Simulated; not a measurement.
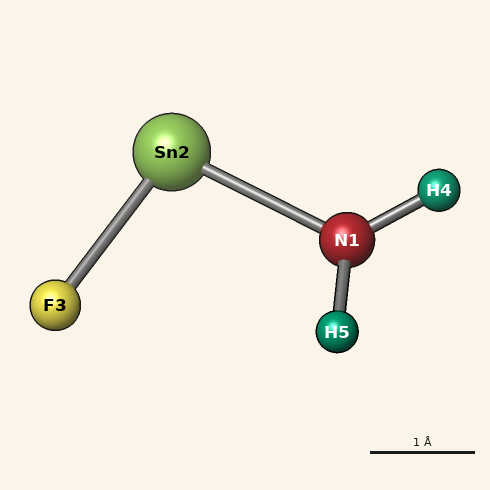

The picture comes from a calculation with the program.

Orthographic view with a scale bar. Geometry: atoms displaced at random (about 0.06 Å) from a stationary point of PBE0-D4.

Write Cartesian coordinates in Å in the frame of the picture: x to the right, y up, z towards the viewer, origin at the mean of the atomic positions.

```xyz
5
FH2NSn
N    0.75   0.04   0.04
Sn  -0.95   0.89  -0.64
F   -2.08  -0.60  -0.09
H    1.64   0.52   0.09
H    0.65  -0.85   0.60
```

Run time: the PBE-D4/def2-TZVPP run behind this (5 atoms in its input) took 2.7 s on 2 threads (processor not recorded). The program was a development build.
